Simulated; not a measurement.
# Atomic calculation for Dy⁺

- system: Dy⁺ (Z = 66, 65 electrons) in the configuration [Xe] 4f10 5f1 (high spin).
- method: scalar-relativistic Kohn-Sham, revPBE, spin-polarised, spherical densities, point nucleus (the in-house radial solver)

Input:
```
Z 66
configuration [Xe] 4f10 5f1
relativity scalar-relativistic
functional pbe_r,pbe
spin polarised
nucleus point
c 137.035999084
```

Energies in input and log are in hartree, lengths in bohr.

Hardware: 1 thread of Intel Xeon @ 2.50GHz, 149 GiB of memory available, shared host.

Launched within a batch (the task file carries these settings):
```bash
python <driver script> task.json out
```

Output:
```
1s      1   1.0000       -1972.50392078
2s      1   1.0000        -328.77645286
2p      1   3.0000        -291.71858535
3s      1   1.0000         -73.49570861
3p      1   3.0000         -62.12224440
3d      1   5.0000         -47.50809758
4s      1   1.0000         -14.89137124
4p      1   3.0000         -11.14862905
4d      1   5.0000          -6.05537619
4f      1   7.0000          -0.54083986
5s      1   1.0000          -2.21277244
5p      1   3.0000          -1.33626259
5f      1   1.0000          -0.09664765
1s      2   1.0000       -1972.50390475
2s      2   1.0000        -328.77533277
2p      2   3.0000        -291.71779324
3s      2   1.0000         -73.43859856
3p      2   3.0000         -62.06524280
3d      2   5.0000         -47.46472479
4s      2   1.0000         -14.76451175
4p      2   3.0000         -11.02306899
4d      2   5.0000          -5.93101271
4f      2   3.0000          -0.43239541
5s      2   1.0000          -2.14857879
5p      2   3.0000          -1.29015232
5f      2   0.0000          -0.05079245
Etot -12157.153031212005
Ekin 13117.406560043924
Encl -29728.300927966644
Eh 4716.955617090122
Exc -263.2142803794086
err 5.486147491796206e-09
it 24
```

Orbitals:

```csv
orbital,occupation,energy (eV),⟨r⟩ (bohr),outer maximum (bohr)
1s up,1,−53674.6,0.02111,0.0134
1s down,1,−53674.6,0.02111,0.0134
2s up,1,−8946.5,0.08976,0.0760
2s down,1,−8946.4,0.08976,0.0760
2p up,3,−7938.1,0.07945,0.0617
2p down,3,−7938.0,0.07945,0.0617
3s up,1,−1999.9,0.2345,0.215
3s down,1,−1998.4,0.2344,0.215
3p up,3,−1690.4,0.2334,0.212
3p down,3,−1688.9,0.2333,0.212
3d up,5,−1292.8,0.2122,0.173
3d down,5,−1291.6,0.2120,0.173
4s up,1,−405.215,0.5299,0.494
4s down,1,−401.763,0.5300,0.494
4p up,3,−303.370,0.5617,0.516
4p down,3,−299.953,0.5618,0.516
4d up,5,−164.775,0.6097,0.535
4d down,5,−161.391,0.6103,0.535
5s up,1,−60.213,1.295,1.16
5s down,1,−58.466,1.307,1.16
5p up,3,−36.362,1.525,1.32
5p down,3,−35.107,1.546,1.33
4f up,7,−14.717,0.8531,0.539
4f down,3,−11.766,0.8932,0.541
5f up,1,−2.630,8.544,7.98
```

Slater integrals of the outer shells (hartree):

```tsv
integral	value
F0(5f,5f)	0.1059
F2(5f,5f)	0.0608
F4(5f,5f)	0.0412
F6(5f,5f)	0.0307
F0(5f,4f)	0.1314
F2(5f,4f)	0.0039
F4(5f,4f)	0.0009
F6(5f,4f)	0.0005
```

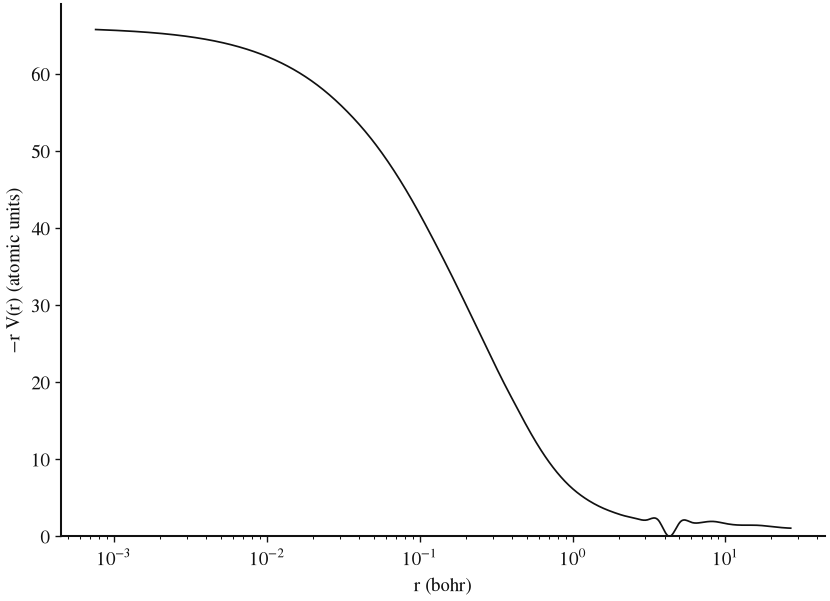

*The screened charge −r V(r) of the Kohn-Sham potential of spin up.*

Close to the nucleus it reaches 65.8, near the nuclear charge 66. It falls through 33.5, midway between the nuclear and the ionic charge, at r = 0.17 bohr, and stands at 1.06 at the end of the plot (r = 27 bohr); the net charge is +1. The exact potential would level off one unit above the net charge.

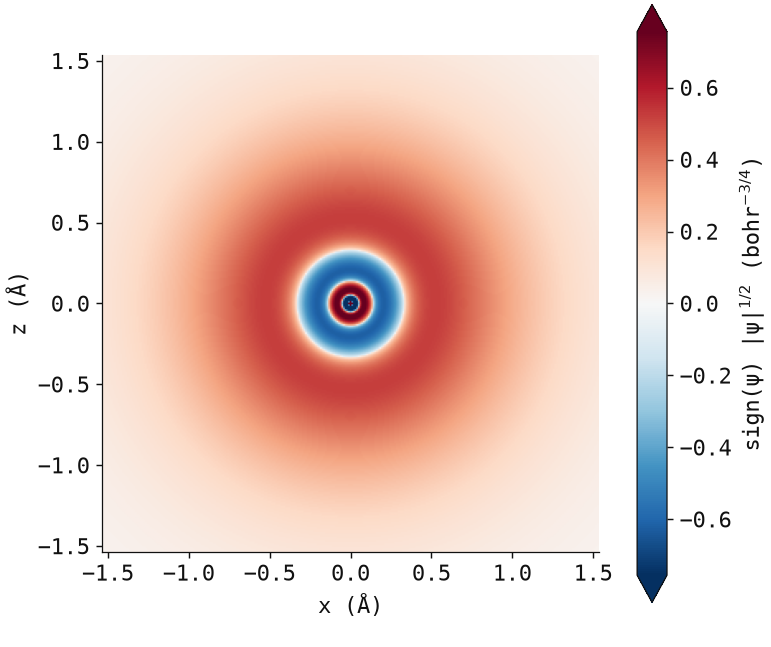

*The 5s orbital of up spin. The radial function comes from the spherical calculation and is multiplied by a real spherical harmonic; the overall sign is chosen so that the largest lobe of P(r) is positive; at the scalar-relativistic level it is the large component. In the xz plane through the nucleus, the colour gives the signed square root of ψ. (1 bohr = 0.529 Å.)*

It has no angular node and 4 radial nodes, at r = 0.0256, 0.101, 0.265 and 0.628 bohr. The outermost maximum of P² lies at 1.16 bohr, ⟨r⟩ = 1.29 bohr, 90 % of the charge lies within 1.87 bohr, and the eigenvalue is −60.2 eV, with 1 electron in the shell for this spin.

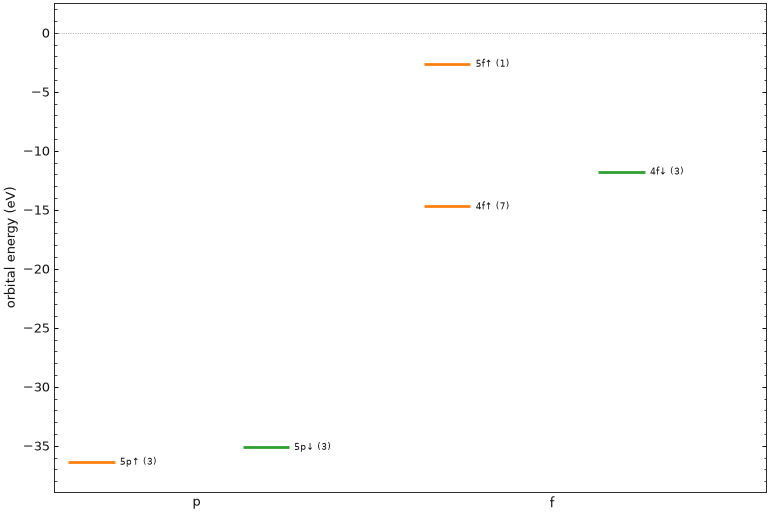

*The outer levels are drawn by angular momentum (occupations in brackets, up spins at the left of each column and down spins at the right).*

The highest occupied level is 5f up at −2.63 eV. From the top down the occupied levels run 5f up (−2.63 eV), 4f down (−11.8 eV), 4f up (−14.7 eV), 5p down (−35.1 eV), 5p up (−36.4 eV). The largest exchange splitting (down less up) among the shells drawn in both spins is that of 4f, 2.95 eV.

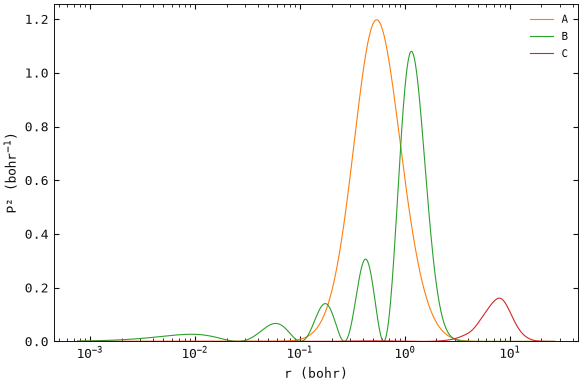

*The radial probability densities P² of 4f up, 5s up and 5f up.*

A is 4f up; B is 5s up; C is 5f up. 4f up: outer maximum at 0.539 bohr, ⟨r⟩ = 0.853 bohr, 0 nodes, eigenvalue −14.7 eV; 5s up: outer maximum at 1.16 bohr, ⟨r⟩ = 1.29 bohr, 4 nodes, eigenvalue −60.2 eV; 5f up: outer maximum at 7.98 bohr, ⟨r⟩ = 8.54 bohr, 1 node, eigenvalue −2.63 eV.

Results in brief:

- outcome: converged
- total energy: −12157.1530 hartree
- kinetic energy: 13117.4066 hartree
- electron–nucleus energy: −29728.3009 hartree
- Hartree energy: 4716.9556 hartree
- exchange–correlation energy: −263.214280 hartree
- radius at density 0.001 e/bohr³: 3.44 bohr
- SCF iterations: 24
- wall time: 0.63 s
